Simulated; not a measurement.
## Electronic structure of BH$_{3}$O in real space

The calculation's input:

```
crystal:
  periodic: [false, false, false]
  atoms:
    - { symbol: B, position_ang: [0.372026, -0.013587, 0.065368] }
    - { symbol: O, position_ang: [0.591074, -0.117334, 1.429725] }
    - { symbol: H, position_ang: [-0.251798, -0.210759, 1.914337] }
    - { symbol: H, position_ang: [1.347959, 0.103187, -0.628493] }
    - { symbol: H, position_ang: [-0.761762, -0.042907, -0.384336] }
basis:
  gaussian: { orbitals: cc-pVDZ }
hamiltonian:
  xc: pbe
  dispersion: d4
relax:
  f_tol: 0.03
  max_steps: 50
output:
  orbitals: {}
```

Command:

```sh
dft run input.yaml --threads 1 --pin off --max-ram 2048MiB --backend cpu --events-out ev --progress --plain --runs-dir out
```

The fields are those of the run's last geometry, not of the input's.

Computed with an electronic-structure code, RKS PBE-D4/cc-pVDZ.

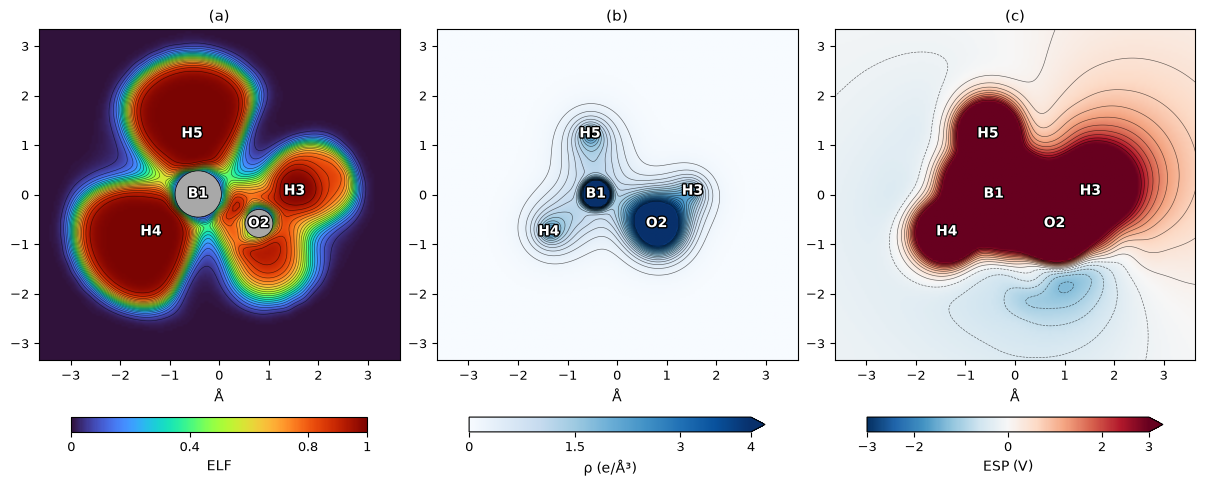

Figure 1. (a) ELF; (b) total electron density; (c) electrostatic potential on the molecular plane. Grey discs cover the atomic cores in the ELF map.

### Describe what can be read from this map.

Atoms in the plane: B, O and H. B–O (1.36 Å): ρ is about 2 e/Å³ halfway; the ELF peaks at about 0.90 between the atoms; a short, strongly polar bond. O–H (0.98 Å): the density is about 3.6 e/Å³ at the midpoint; the ELF climbs to about 1 towards the hydrogen, as it does in any bond to H: a covalent bond by its length. B–H (1.22 Å): ρ is about 1.2 e/Å³ halfway; the ELF climbs to about 1 towards the hydrogen; a covalent bond by its length. The ELF also peaks beside O2, away from the bonds: lone-pair regions. In this plane, outside the dense part of the molecule, the potential is most negative (−1.3 V) near O2.

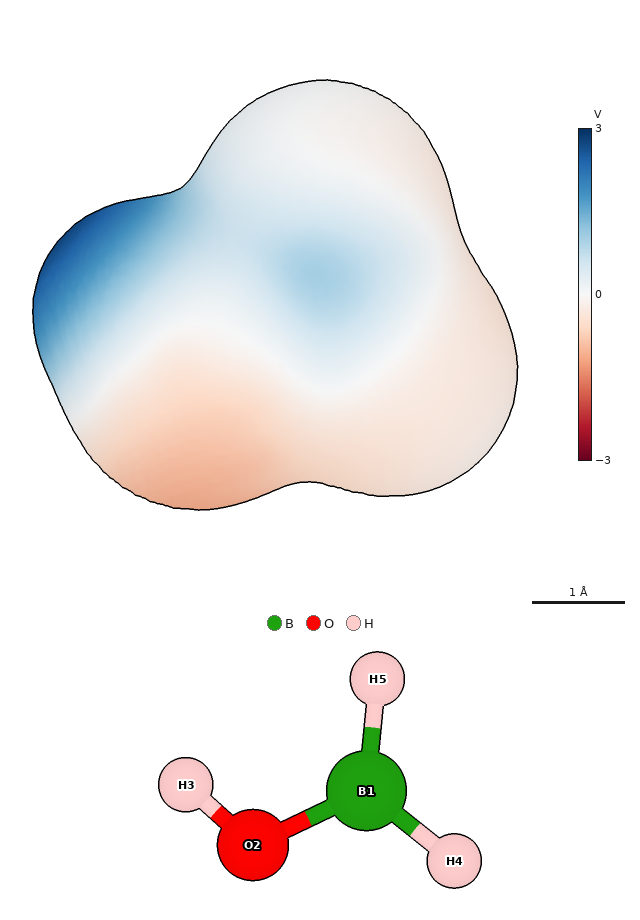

Figure 2. The electrostatic potential painted on the density surface at 0.002 e/bohr³, seen across its widest extent; red is negative and blue positive. The bare structure is drawn below in the same view.

### Where is the surface potential most negative and most positive?

The most negative region (about −1.1 V) lies over O2, the most positive (about +2.7 V) over H3. O2 is a likely acceptor of a hydrogen bond.

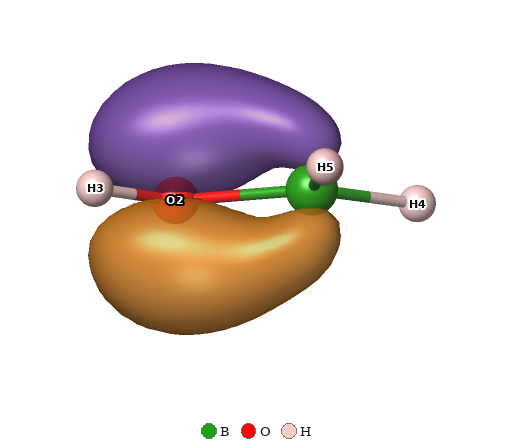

Figure 3. The HOMO−1 at ±0.2 Å⁻³ᐟ² (orange and purple are the two phases), seen from one side.

### What is the character of this orbital?

By Hirshfeld shares it lies mainly on O2 (about 75 %) and B1 (about 20 %); it changes sign across the molecular plane (π type). Its energy is −8.80 eV.

The PBE-D4/cc-pVDZ relaxation behind this (5 atoms in its input) took 3.2 s of wall time on one thread of Arm Neoverse V2, with a peak memory of 0.096 GiB. The host was shared, and the program was a development build.
